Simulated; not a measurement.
# tetragonal AgI monolayer: electron bands in an electric field

Tetragonal AgI monolayer, with a = 4.325 Å in the plane. Calculated with the PBE functional (a plane-wave cutoff of 420 eV and 10 × 10 × 1 k-points). The field stands at right angles to the layer. Each panel has its zero at its own valence-band top.

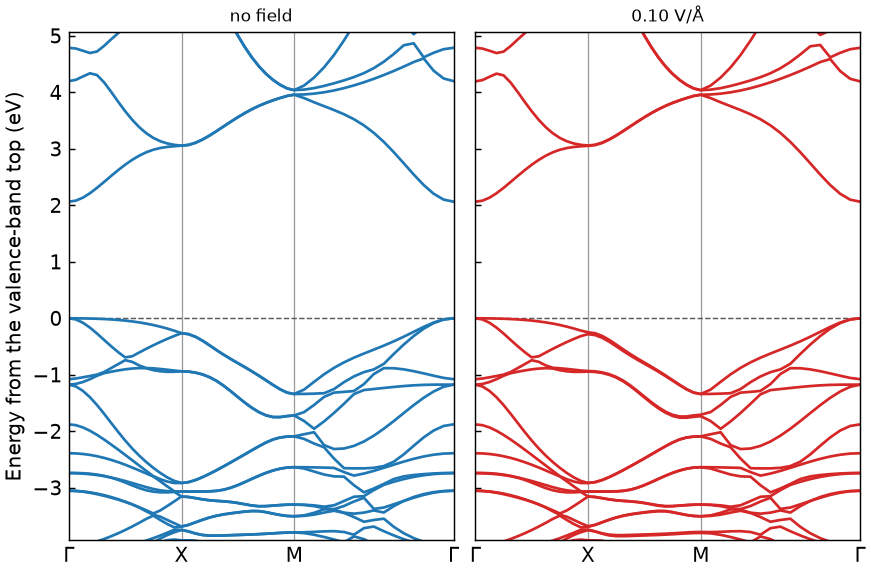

| field | gap on the path (eV) | smallest vertical gap (eV) | valence top | conduction bottom |
| --- | --- | --- | --- | --- |
| no field | 2.06 | 2.06 | Γ | Γ |
| 0.10 V/Å | 2.06 | 2.06 | Γ | Γ |

The gap on this path changes by less than 0.01 eV. Gaps from PBE tend to fall short of measured ones, often by a third or more. Spin–orbit coupling is left out.

Measured cost of the runs behind these results (PBE-D3(BJ), AgI, 4 atoms, k-mesh 10×10×1, cutoff 420 eV), all on 2 threads of Intel Xeon Platinum 8375C at 2.90GHz (Ice Lake), shared host:

| run | wall time |
| --- | --- |
| SCF, bands and DOS | 33 s |
| SCF and bands | 34 s |
